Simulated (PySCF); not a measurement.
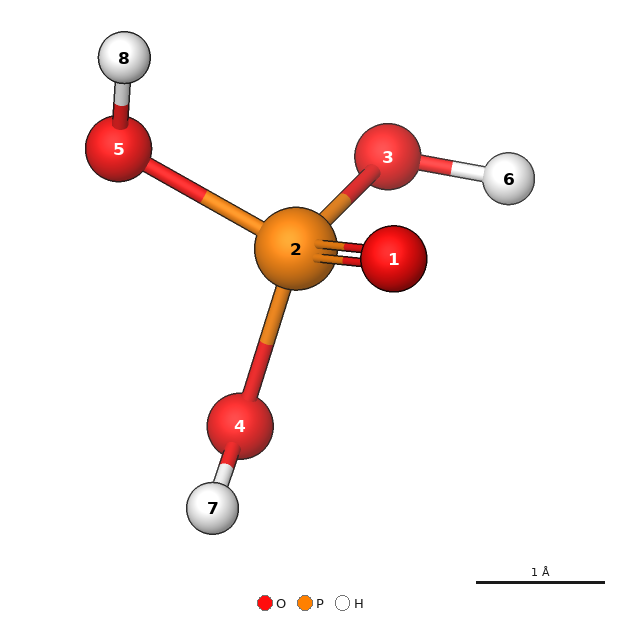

The view is orthographic, and the bar gives the scale. Computed geometry: PBE0-D3(BJ)/def2-SVP optimisation. No frequency run is at hand to confirm it as a minimum.

Give an XYZ file in the frame of the picture: x to the right, y up, z towards the viewer, origin at the mean of the atomic positions.

```xyz
8
H3O4P
O    0.85  -0.09   1.39
P    0.08  -0.01   0.13
O    0.81   0.72  -1.10
O   -0.35  -1.40  -0.52
O   -1.31   0.78   0.20
H    1.76   0.55  -1.10
H   -0.57  -2.05   0.16
H   -1.27   1.50   0.85
```

Timing: the PBE0-D3(BJ)/def2-SVP geometry optimisation behind this (8 atoms in its input) took 9.5 s of wall time on one thread (processor not recorded).
